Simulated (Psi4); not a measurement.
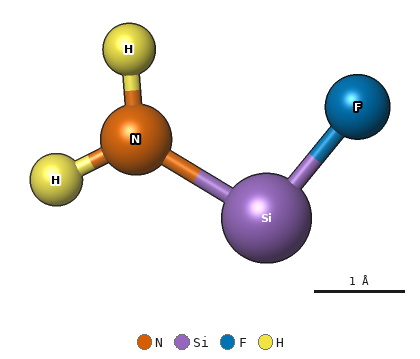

Fig. 1: The structure (ball-and-stick view, seen on its broad side). Bond lengths as drawn: F–Si 1.62 Å, H–N 1.01 Å and N–Si 1.70 Å.

Excited-state calculation of SiNH2F

SiNH2F, SMILES N[Si]F, computed with CIS/cc-pVTZ, RHF (Psi4 1.11).

The geometry comes from this level: PBE0-D4/def2-TZVP.

Input file (input.inp)
```python
memory 1600 MB

molecule mol {
  0 1
  N     -0.421300     0.240100    -0.331100
  Si     0.136100    -1.133600     0.505100
  F      1.565400    -0.548800     1.001500
  H      0.085400     1.109600    -0.420900
  H     -1.315700     0.259100    -0.796000
  symmetry c1
}

set basis cc-pVTZ
set puream true
set scf_type pk
set save_jk true

from psi4.driver.procrouting.response.scf_response import tdscf_excitations
e_tot, wfn = energy("hf", return_wfn=True)
states = tdscf_excitations(wfn, states=4, tda=True)
print_variables()
```

Run as:
```bash
psi4 input.inp input.out -n 1
```

The program's output
```
Psi4 1.11 release

   => Loading Basis Set <=

    Name: CC-PVTZ
    Role: ORBITAL
    Keyword: BASIS

         ---------------------------------------------------------
                                   SCF
                              RHF Reference
                        1 Threads,   1525 MiB Core
         ---------------------------------------------------------

  ==> Geometry <==

    Molecular point group: c1
    Full point group: C1

    Geometry (in Angstrom), charge = 0, multiplicity = 1:

       Center              X                  Y                   Z               Mass
    ------------   -----------------  -----------------  -----------------  -----------------
         N           -0.840519532927     0.833797613493    -0.764398139167    14.003074004430
         SI          -0.283119532927    -0.539902386507     0.071801860833    27.976926534650
         F            1.146180467073     0.044897613493     0.568201860833    18.998403162730
         H           -0.333819532927     1.703297613493    -0.854198139167     1.007825032230
         H           -1.734919532927     0.852797613493    -1.229298139167     1.007825032230

  Running in c1 symmetry.

  Rotational constants: A =      0.84034  B =      0.28825  C =      0.21463 [cm^-1]
  Rotational constants: A =  25192.88363  B =   8641.41439  C =   6434.36276 [MHz]
  Nuclear repulsion =  101.776393563974182

  Charge       = 0
  Multiplicity = 1
  Electrons    = 32
  Nalpha       = 16
  Nbeta        = 16

  ==> Algorithm <==

  SCF Algorithm Type is PK.
  DIIS enabled.
  MOM disabled.
  Fractional occupation disabled.
  Guess Type is SAD.
  Energy threshold   = 1.00e-06
  Density threshold  = 1.00e-06
  Integral threshold = 1.00e-12

  ==> Primary Basis <==

  Basis Set: CC-PVTZ
    Blend: CC-PVTZ
    Number of shells: 44
    Number of basis functions: 122
    Number of Cartesian functions: 139
    Spherical Harmonics?: true
    Max angular momentum: 3

  ==> Integral Setup <==

  Using in-core PK algorithm.
   Calculation information:
      Number of atoms:                   5
      Number of AO shells:              44
      Number of primitives:            128
      Number of atomic orbitals:       139
      Number of basis functions:       122

      Integral cutoff                 1.00e-12
      Number of threads:                 1

  Performing in-core PK
  Using 56302512 doubles for integral storage.
  We computed 472868 shell quartets total.
  Whereas there are 490545 unique shell quartets.

  ==> DiskJK: Disk-Based J/K Matrices <==

    J tasked:                  Yes
    K tasked:                  Yes
    wK tasked:                  No
    Memory [MiB]:             1144
    Schwarz Cutoff:          1E-12

  Minimum eigenvalue in the overlap matrix is 1.7764371536E-03.
  Reciprocal condition number of the overlap matrix is 3.0098674395E-04.
    Using symmetric orthogonalization.

  ==> Pre-Iterations <==

  SCF Guess: Superposition of Atomic Densities via on-the-fly atomic UHF (no occupation information).

   -------------------------
    Irrep   Nso     Nmo
   -------------------------
     A        122     122
   -------------------------
    Total     122     122
   -------------------------

  ==> Iterations <==

                        Total Energy        Delta E     RMS |[F,P]|

   @RHF iter SAD:  -443.19296258712512   -4.43193e+02   0.00000e+00
   @RHF iter   1:  -444.02139673537886   -8.28434e-01   4.24718e-03 ADIIS/DIIS
   @RHF iter   2:  -444.09459791431266   -7.32012e-02   2.60558e-03 ADIIS/DIIS
   @RHF iter   3:  -444.12832406581356   -3.37262e-02   2.47204e-04 ADIIS/DIIS
   @RHF iter   4:  -444.12905205535930   -7.27990e-04   5.61406e-05 DIIS
   @RHF iter   5:  -444.12908971480329   -3.76594e-05   1.65629e-05 DIIS
   @RHF iter   6:  -444.12909205576386   -2.34096e-06   6.51150e-06 DIIS
   @RHF iter   7:  -444.12909241399598   -3.58232e-07   1.28430e-06 DIIS
   @RHF iter   8:  -444.12909244970450   -3.57085e-08   3.79941e-07 DIIS
  Energy and wave function converged.

  ==> Post-Iterations <==

    Orbital Energies [Eh]
    ---------------------

    Doubly Occupied:

       1A    -68.812680     2A    -26.269257     3A    -15.557538
       4A     -6.154583     5A     -4.257591     6A     -4.257102
       7A     -4.256151     8A     -1.568871     9A     -1.153945
      10A     -0.745853    11A     -0.685484    12A     -0.656811
      13A     -0.642251    14A     -0.610365    15A     -0.439213
      16A     -0.357634

    Virtual:

      17A      0.076963    18A      0.130015    19A      0.158299
      20A      0.194477    21A      0.218176    22A      0.331754
      23A      0.389915    24A      0.399056    25A      0.403860
      26A      0.429032    27A      0.453454    28A      0.454553
      29A      0.531627    30A      0.612902    31A      0.653055
      32A      0.688540    33A      0.702303    34A      0.772503
      35A      0.804966    36A      0.808119    37A      0.834686
      38A      0.982011    39A      1.069910    40A      1.073816
      41A      1.086548    42A      1.133892    43A      1.173696
      44A      1.182740    45A      1.196343    46A      1.214151
      47A      1.219348    48A      1.250995    49A      1.316816
      50A      1.341527    51A      1.402129    52A      1.438625
      53A      1.450832    54A      1.520813    55A      1.542811
      56A      1.719461    57A      1.724213    58A      1.761924
      59A      1.864710    60A      1.869737    61A      1.955444
      62A      1.999480    63A      2.030796    64A      2.386389
      65A      2.409160    66A      2.461682    67A      2.480225
      68A      2.643144    69A      2.810714    70A      2.887156
      71A      2.962098    72A      3.178027    73A      3.226276
      74A      3.298919    75A      3.444787    76A      3.472761
      77A      3.497293    78A      3.522704    79A      3.606710
      80A      3.791387    81A      3.828396    82A      3.910061
      83A      4.021791    84A      4.124855    85A      4.195386
      86A      4.214132    87A      4.261508    88A      4.392545
      89A      4.454096    90A      4.500700    91A      4.615037
      92A      4.691303    93A      4.751514    94A      4.880072
      95A      5.090491    96A      5.195919    97A      5.216392
      98A      5.240387    99A      5.314484   100A      5.652978
     101A      5.849156   102A      5.929616   103A      6.055556
     104A      6.070504   105A      6.072761   106A      6.260461
     107A      6.412063   108A      7.264819   109A      7.406228
     110A      7.408115   111A      7.413026   112A      7.425301
     113A      7.432437   114A      7.455822   115A      7.480189
     116A      8.929981   117A      8.951573   118A      9.177114
     119A      9.227241   120A      9.337326   121A     11.642704
     122A     12.451609

    Final Occupation by Irrep:
              A
    DOCC [    16 ]
    NA   [    16 ]
    NB   [    16 ]

  @RHF Final Energy:  -444.12909244970450

   => Energetics <=

    Nuclear Repulsion Energy =            101.7763935639741817
    One-Electron Energy =                -818.9603122345013162
    Two-Electron Energy =                 273.0548262208226902
    Total Energy =                       -444.1290924497045012

Computation Completed

Properties will be evaluated at   0.000000,   0.000000,   0.000000 [a0]

Properties computed using the SCF density matrix

 Multipole Moments:

 ------------------------------------------------------------------------------------
     Multipole            Electronic (a.u.)      Nuclear  (a.u.)        Total (a.u.)
 ------------------------------------------------------------------------------------

 L = 1.  Multiply by 2.5417464519 to convert [e a0] to [Debye]
 Dipole X            :          2.4095028           -3.0243650           -0.6148622
 Dipole Y            :         -1.8236751            2.3397146            0.5160395
 Dipole Z            :          1.9639442           -2.4854442           -0.5215000
 Magnitude           :                                                    0.9572432

 ------------------------------------------------------------------------------------

	total time  =          6 seconds =       0.10 minutes

******************************************************************************************
**********                               WARNING                                **********
**********       The names of excited state variables changed between 1.5       **********
**********     and 1.6. For a quick solution, remove the symmetry specifier     **********
**********   from the variable name. For full details, see 'Notes on Psivars'   **********
**********                        in the documentation.                         **********
******************************************************************************************

         ---------------------------------------------------------
                         TDSCF excitation energies
         ---------------------------------------------------------

  ==> Options <==

     Residual threshold  : 1.0000e-04
     Initial guess       : denominators
     Reference           : RHF
     Solver type         : TDA (Davidson)

  ==> Requested Excitations <==

      4 singlet states with A symmetry

  ==> Seeking the lowest 4 singlet states with A symmetry

                         Generalized Davidson Solver

  ==> Options <==

    Max number of iterations        = 60
    Eigenvector tolerance           = 1.0000e-04
    Max number of expansion vectors = 800

  => Iterations <=
                           Max[D[value]]     Max[|R|]   # vectors
  DavidsonSolver iter   1:   3.28039e-01  1.09362e-01     16
  DavidsonSolver iter   2:   1.56732e-02  4.21125e-02     20
  DavidsonSolver iter   3:   2.04866e-03  1.30670e-02     24
  DavidsonSolver iter   4:   1.22959e-04  4.30472e-03     28
  DavidsonSolver iter   5:   1.00845e-05  1.04779e-03     32
  DavidsonSolver iter   6:   4.32669e-07  3.04230e-04     36
  DavidsonSolver iter   7:   3.05733e-08  6.71150e-05     38      Converged

******************************************************************************************
**********                               WARNING                                **********
**********  Length-gauge rotatory strengths are **NOT** gauge-origin invariant  **********
******************************************************************************************

                                    Excitation Energy         Total Energy        Oscillator Strength             Rotatory Strength
     #   Sym: GS->ES (Trans)        au              eV              au          au (length)    au (velocity)    au (length)    au (velocity)
    ---- -------------------- --------------- --------------- --------------- --------------- --------------- --------------- ---------------
     1        A->A (1 A)       0.21185         5.76487        -443.91724       0.2445          0.0084          0.0000          0.0000
     2        A->A (1 A)       0.27675         7.53069        -443.85234       0.2656          0.1261         -0.0000         -0.0001
     3        A->A (1 A)       0.30056         8.17870        -443.82853       0.2235          0.0788          0.0000          0.0000
     4        A->A (1 A)       0.31501         8.57191        -443.81408       0.0588          0.0688          0.0000         -0.0000

Contributing excitations
Only contributions with abs(coeff) > 1.00e-01 will be printed:

Excited State    1 (1 A):   0.21185 au   215.07 nm f = 0.2445
  Sums of squares: Xssq =  1.000000e+00
     16a  ->  17a     0.978111 (95.670%)
     16a  ->  23a     0.103250 ( 1.066%)

Excited State    2 (1 A):   0.27675 au   164.64 nm f = 0.2656
  Sums of squares: Xssq =  1.000000e+00
     15a  ->  17a    -0.354109 (12.539%)
     16a  ->  18a     0.767003 (58.829%)
     16a  ->  19a    -0.492971 (24.302%)
     16a  ->  20a    -0.128313 ( 1.646%)

Excited State    3 (1 A):   0.30056 au   151.59 nm f = 0.2235
  Sums of squares: Xssq =  1.000000e+00
     15a  ->  17a    -0.852878 (72.740%)
     16a  ->  18a    -0.128379 ( 1.648%)
     16a  ->  19a     0.406077 (16.490%)
     16a  ->  21a    -0.221936 ( 4.926%)

Excited State    4 (1 A):   0.31501 au   144.64 nm f = 0.0588
  Sums of squares: Xssq =  1.000000e+00
     15a  ->  18a     0.928612 (86.232%)
     15a  ->  19a     0.309196 ( 9.560%)
     15a  ->  31a    -0.138287 ( 1.912%)

******************************************************************************************
**********                               WARNING                                **********
**********       The names of excited state variables changed between 1.5       **********
**********     and 1.6. For a quick solution, remove the symmetry specifier     **********
**********   from the variable name. For full details, see 'Notes on Psivars'   **********
**********                        in the documentation.                         **********
******************************************************************************************

  Variable Map:
  ----------------------------------------------------------------------------
  "CURRENT ENERGY"           =>    -444.129092449705
  "CURRENT REFERENCE ENERGY" =>    -444.129092449705
  "DD SOLVATION ENERGY"      =>       0.000000000000
  "HF KINETIC ENERGY"        =>     443.970218331555
  "HF POTENTIAL ENERGY"      =>    -888.099310781259
  "HF TOTAL ENERGY"          =>    -444.129092449705
  "HF VIRIAL RATIO"          =>       2.000357848593
  "NUCLEAR REPULSION ENERGY" =>     101.776393563974
  "ONE-ELECTRON ENERGY"      =>    -818.960312234501
  "PCM POLARIZATION ENERGY"  =>       0.000000000000
  "PE ENERGY"                =>       0.000000000000
  "SCF ITERATION ENERGY"     =>    -444.129092449705
  "SCF ITERATIONS"           =>       8.000000000000
  "SCF TOTAL ENERGY"         =>    -444.129092449705
  "TWO-ELECTRON ENERGY"      =>     273.054826220823

  Array Variable Map:
  ----------------------------------------------------------------------------
  "CURRENT DIPOLE"           =>      -0.614862199837 ... -0.521500016069 1 by 3
  "SCF DIPOLE"               =>      -0.614862199837 ... -0.521500016069 1 by 3
  "SCF TOTAL ENERGIES"       =>    -443.192962587125 ... -444.129092449705 1 by 9

    Psi4 run time: 0:00:17.90
```

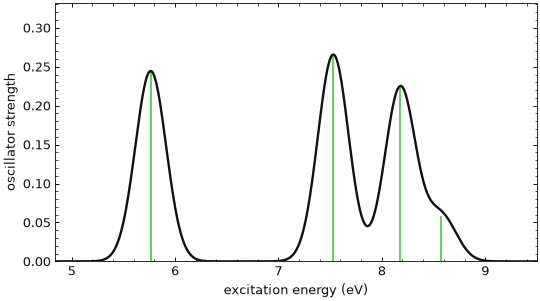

Fig. 2: Computed excitations as sticks (degenerate states added up, dark ones marked on the axis), with a Gaussian envelope of 0.35 eV full width at half maximum, scaled to the tallest. Of the 4 states the lowest lies at 5.76 eV (f = 0.245); the strongest line is at 7.53 eV, or 165 nm (f = 0.266).

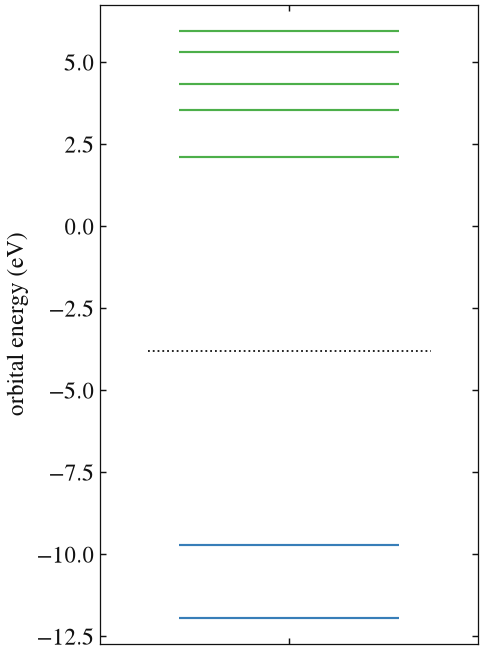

Fig. 3: Orbital energies near the frontier (SCF reference); the dotted line parts filled from empty levels, and levels within 0.02 eV of each other stand side by side. Highest filled −9.73 eV, lowest empty 2.09 eV, 11.82 eV apart.

Results in brief

```json
{"quantity": "outcome", "value": "converged"}
{"quantity": "total energy", "value": "−444.129092 hartree"}
{"quantity": "basis functions", "value": "122"}
{"quantity": "HOMO of the SCF reference", "value": "−9.73 eV"}
{"quantity": "LUMO of the SCF reference", "value": "2.09 eV"}
{"quantity": "lowest excitation", "value": "5.76 eV"}
{"quantity": "hardware", "value": "1 thread of AMD EPYC (Zen 3), 24 GiB of memory available, shared host"}
{"quantity": "wall time", "value": "19 s"}
{"quantity": "peak memory", "value": "0.81 GiB"}
```
